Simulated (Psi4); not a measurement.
# C2H5NO (N-methylformamide) at PBE0/cc-pVDZ

What is the energy change on altering one bond length of C2H5NO (N-methylformamide) at PBE0/cc-pVDZ? 

Program for the calculation: Psi4 1.11.

1 further run of the same task is left out (set aside as unsound or not needed).

## (1) The molecule

C2H5NO has 9 atoms, charge 0, and is taken as a singlet. As SMILES, `CNC=O`. The coordinates come from a PBE0-D4/def2-TZVP relaxation. This is one conformer, not always the lowest.

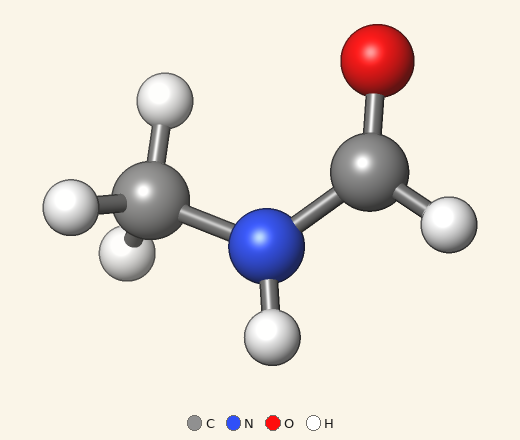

The structure, seen from a chosen angle (carbon grey, nitrogen blue, oxygen red, hydrogen white).

## (2) The energy at PBE0/cc-pVDZ

c2h5no.inp reads:

```
memory 1600 MB

molecule mol {
  0 1
  C     -0.320000     0.595900    -0.882400
  N     -0.338700    -0.404500     0.154300
  C      0.657300    -0.546900     1.055200
  O      1.660900     0.125800     1.103700
  H     -0.361800     0.139400    -1.874400
  H     -1.155500     1.292800    -0.777800
  H      0.613100     1.148900    -0.787900
  H     -1.123200    -1.028900     0.223800
  H      0.456500    -1.368700     1.768300
  symmetry c1
  no_reorient
  no_com
}

set globals {
  basis cc-pVDZ
  puream true
  e_convergence 1e-09
  d_convergence 1e-08
  scf_type pk
  dft_radial_points 99
  dft_spherical_points 590
}

energy_value, wavefunction = energy("pbe0", return_wfn=True)
oeprop(wavefunction, "WIBERG_LOWDIN_INDICES", "MULLIKEN_CHARGES", "QUADRUPOLE", title="PBE0")
```

Launch:

```sh
$ psi4 -i c2h5no.inp -o c2h5no.out -n 1
```

c2h5no.out (excerpt; [...] marks lines left out):

```text
[...]
  Running in c1 symmetry.
[...]
  Nuclear repulsion =  122.004319125453534
[...]
  Multiplicity = 1
[...]
  Nalpha       = 16
  Nbeta        = 16
[...]
    Number of basis functions: 81
[...]
   @RKS iter   1:  -208.75176991128251   -2.47645e-01   8.61753e-03 DIIS/ADIIS
[...]
   @RKS iter  12:  -208.97626347748644   -1.47793e-12   2.40916e-09 DIIS
[...]
    Orbital Energies [Eh]
    ---------------------
    Doubly Occupied:
       1A    -19.176554     2A    -14.423052     3A    -10.322825
       4A    -10.265229     5A     -1.062458     6A     -0.953060
       7A     -0.739821     8A     -0.610172     9A     -0.559459
      10A     -0.472339    11A     -0.467118    12A     -0.423130
      13A     -0.401936    14A     -0.392547    15A     -0.264972
      16A     -0.262230
[...]
  @RKS Final Energy:  -208.97626347748644
   => Energetics <=
    Nuclear Repulsion Energy =            122.0043191254535344
    One-Electron Energy =                -525.1821576370939511
    Two-Electron Energy =                 215.4749397497446068
    DFT Exchange-Correlation Energy =     -21.2733647155906596
    Empirical Dispersion Energy =           0.0000000000000000
    VV10 Nonlocal Energy =                  0.0000000000000000
    Total Energy =                       -208.9762634774864409
[...]
 Multipole Moments:
 ------------------------------------------------------------------------------------
     Multipole            Electronic (a.u.)      Nuclear  (a.u.)        Total (a.u.)
 ------------------------------------------------------------------------------------
 L = 1.  Multiply by 2.5417464519 to convert [e a0] to [Debye]
 Dipole X            :        -22.8011471           21.4846743           -1.3164728
 Dipole Y            :          2.0785726           -2.5465949           -0.4680224
 Dipole Z            :        -18.4476649           17.9495636           -0.4981013
 Magnitude           :                                                    1.4833241
 L = 2.  Multiply by 1.3450342976 to convert [e a0^2] to [Debye ang]
 Quadrupole XX       :       -125.7725258          104.9547939          -20.8177319
 Quadrupole XY       :          3.6054910           -3.4977123            0.1077786
[...]
  Mulliken Charges: (a.u.)
   Center  Symbol    Alpha    Beta     Spin     Total
       1     C     2.99491  2.99491  0.00000  0.01018
       2     N     3.60169  3.60169  0.00000 -0.20339
       3     C     2.89877  2.89877  0.00000  0.20245
       4     O     4.14327  4.14327  0.00000 -0.28654
       5     H     0.47376  0.47376  0.00000  0.05248
       6     H     0.47360  0.47360  0.00000  0.05280
       7     H     0.46310  0.46310  0.00000  0.07380
       8     H     0.45184  0.45184  0.00000  0.09633
       9     H     0.49906  0.49906  0.00000  0.00188
   Total alpha = 16.00000, Total beta = 16.00000, Total charge =  0.00000
[...]
```

Wall time 22 s (1 thread of Intel Xeon Platinum 8375C at 2.90GHz (Ice Lake), shared host); peak memory 0.88 GiB.

## (3) The distorted shape: energy and gradient at PBE0/cc-pVDZ

c2h5no.xyz reads:

```xyz
9
C2H5NO
C     -1.116768     0.709815    -1.603091
N     -1.135468    -0.290585    -0.566391
C      0.657300    -0.546900     1.055200
O      1.660900     0.125800     1.103700
H     -1.158568     0.253315    -2.595091
H     -1.952268     1.406715    -1.498491
H     -0.183668     1.262815    -1.508591
H     -1.919968    -0.914985    -0.496891
H      0.456500    -1.368700     1.768300
```

c2h5no.py reads:

```python
import psi4

psi4.set_memory('1600 MB')
psi4.set_num_threads(1)
psi4.core.set_output_file('psi4.out', False)

with open('c2h5no.xyz') as f:
    atoms = ''.join(f.readlines()[2:])
mol = psi4.geometry('0 1\n' + atoms + 'symmetry c1')

options = {'basis': 'cc-pVDZ', 'puream': True, 'e_convergence': 1e-09, 'd_convergence': 1e-08, 'scf_type': 'pk', 'dft_radial_points': 99, 'dft_spherical_points': 590}
psi4.set_options(options)

energy_value, wavefunction = psi4.gradient('PBE0', molecule=mol, return_wfn=True)
psi4.oeprop(wavefunction, 'MULLIKEN_CHARGES', 'MAYER_INDICES', 'LOWDIN_CHARGES', title='PBE0')
print('gradient / Eh bohr^-1')
print(energy_value.np.round(6))
print(f'energy = {wavefunction.energy():.10f} Eh')
for k, v in sorted(psi4.core.scalar_variables().items()):
    print(f'{k:45s} {v:18.10f}')
```

Launch:

```sh
$ python c2h5no.py
```

psi4.out (excerpt; [...] marks lines left out):

```text
[...]
  Running in c1 symmetry.
[...]
  Nuclear repulsion =  102.447569516575271
[...]
  Multiplicity = 1
[...]
  Nalpha       = 16
  Nbeta        = 16
[...]
    Number of basis functions: 81
[...]
   @RKS iter   1:  -208.37509139538821   -5.59713e-01   1.04889e-02 ADIIS/DIIS
[...]
   @RKS iter  15:  -208.78676394491100   -1.13687e-12   3.92312e-09 DIIS
[...]
  @RKS Final Energy:  -208.78676394491100
   => Energetics <=
    Nuclear Repulsion Energy =            102.4475695165752711
    One-Electron Energy =                -486.0276381768053398
    Two-Electron Energy =                 195.8522682179033723
    DFT Exchange-Correlation Energy =     -21.0589635025843336
    Empirical Dispersion Energy =           0.0000000000000000
    VV10 Nonlocal Energy =                  0.0000000000000000
    Total Energy =                       -208.7867639449110015
[...]
 Multipole Moments:
 ------------------------------------------------------------------------------------
     Multipole            Electronic (a.u.)      Nuclear  (a.u.)        Total (a.u.)
 ------------------------------------------------------------------------------------
 L = 1.  Multiply by 2.5417464519 to convert [e a0] to [Debye]
 Dipole X            :          4.4210134           -4.4775383           -0.0565250
 Dipole Y            :         -1.1507453            0.5575737           -0.5931716
 Dipole Z            :          4.5370109           -3.9563481            0.5806628
 Magnitude           :                                                    0.8319958
[...]
  -Total Gradient:
     Atom            X                  Y                   Z
    ------   -----------------  -----------------  -----------------
       1       -0.003868412074     0.021589764461    -0.026725923412
       2       -0.049877130739    -0.007063089243    -0.028796894903
       3       -0.034957505782    -0.049835362494     0.025594395611
       4        0.073647347943     0.037828287359     0.015845014315
       5       -0.002083574403     0.001569191972     0.012176716270
       6        0.006331438420    -0.010751523643     0.000807198621
       7       -0.006459962342    -0.007549919586     0.003395798677
       8        0.002783963414     0.009696259825    -0.008587600451
       9        0.014480261837     0.004512039041     0.006293065651
[...]
```

Standard output:

```text
gradient / Eh bohr^-1
[[-0.003868  0.02159  -0.026726]
 [-0.049877 -0.007063 -0.028797]
 [-0.034958 -0.049835  0.025594]
 [ 0.073647  0.037828  0.015845]
 [-0.002084  0.001569  0.012177]
 [ 0.006331 -0.010752  0.000807]
 [-0.00646  -0.00755   0.003396]
 [ 0.002784  0.009696 -0.008588]
 [ 0.01448   0.004512  0.006293]]
energy = -208.7867639449 Eh
CURRENT ENERGY                                   -208.7867639449
CURRENT REFERENCE ENERGY                         -208.7867639449
DD SOLVATION ENERGY                                 0.0000000000
DFT FUNCTIONAL TOTAL ENERGY                      -208.7867639449
DFT TOTAL ENERGY                                 -208.7867639449
DFT VV10 ENERGY                                     0.0000000000
DFT XC ENERGY                                     -21.0589635026
GRID ELECTRONS ALPHA                               16.0000001340
GRID ELECTRONS BETA                                16.0000001340
GRID ELECTRONS TOTAL                               32.0000002680
NUCLEAR REPULSION ENERGY                          102.4475695166
ONE-ELECTRON ENERGY                              -486.0276381768
PCM POLARIZATION ENERGY                             0.0000000000
PE ENERGY                                           0.0000000000
SCF ITERATION ENERGY                             -208.7867639449
SCF ITERATIONS                                     15.0000000000
SCF TOTAL ENERGY                                 -208.7867639449
TWO-ELECTRON ENERGY                               195.8522682179
XC GRID RADIAL POINTS                              99.0000000000
XC GRID SPHERICAL POINTS                          590.0000000000
XC GRID TOTAL POINTS                           499390.0000000000
```

Wall time 30 s (1 thread of Intel Xeon Platinum 8375C at 2.90GHz (Ice Lake), shared host); peak memory 0.83 GiB.

## (4) Summary of results

At PBE0/cc-pVDZ:

| quantity | value |
| --- | --- |
| first shape: total energy | -208.97626 Eh |
| first shape: dipole moment | 3.77 D |
| first shape: HOMO energy | -7.14 eV |
| first shape: LUMO energy | 1.18 eV |
| first shape: HOMO–LUMO gap | 8.31 eV |
| distorted shape: total energy | -208.78676 Eh |
| distorted shape: dipole moment | 2.11 D |
| distorted shape: HOMO energy | -4.97 eV |
| distorted shape: LUMO energy | -2.56 eV |
| distorted shape: HOMO–LUMO gap | 2.40 eV |
| distorted shape: largest force on an atom | 4.335 eV/Å |
| energy change with the N2–C3 bond stretched from 1.351 to 2.431 Å | 5.157 eV |

What this shows: One bond (distorted shape) is far stretched, which a spin-restricted single reference describes badly; a broken-symmetry solution may lie lower. With the N2–C3 bond stretched from 1.351 to 2.431 Å the energy rises by 5.16 eV (498 kJ/mol). The first shape isn't relaxed at this level, so the change isn't measured from a minimum. A restricted reference can't describe the breaking bond well at this length.
